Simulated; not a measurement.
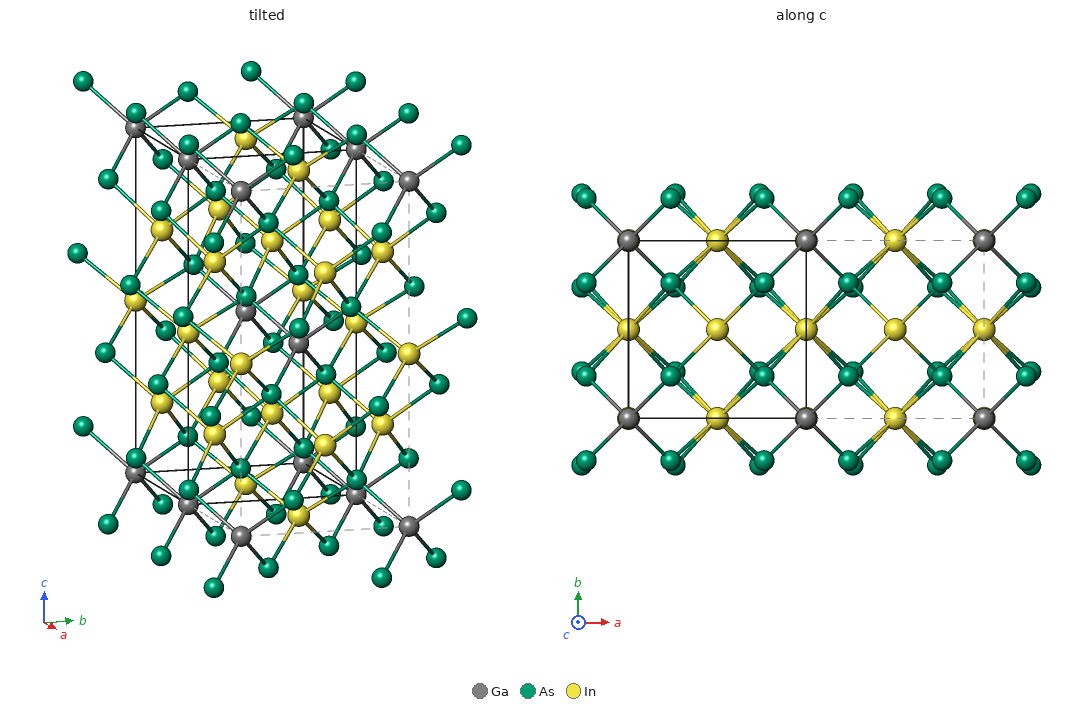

View slightly off an axis and along the c axis, drawn as a ball-and-stick model. The structure is repeated 2×1×1 times; solid lines mark one conventional unit cell. Some atoms of the next cells are drawn as well.

In$_{3}$GaAs$_{4}$, space group I-42m (No. 121), a = 6.00 Å, b = 6.00 Å, c = 11.98 Å, α = 90.00°, β = 90.00°, γ = 90.00°.

Level of theory and settings: difference of finished runs, DFT, r2SCAN, plane waves, PAW, cutoff 500 eV.

> Classify it as metallic or gapped, with the value.

A semiconductor at this level, with a gap of 0.23 eV.

It derives from a structure type filled with these elements by a generator (whether the compound takes this form wasn't checked). Earlier steps of the study may have refined or changed the cell and positions. The program was used for an electronic-structure calculation on it.
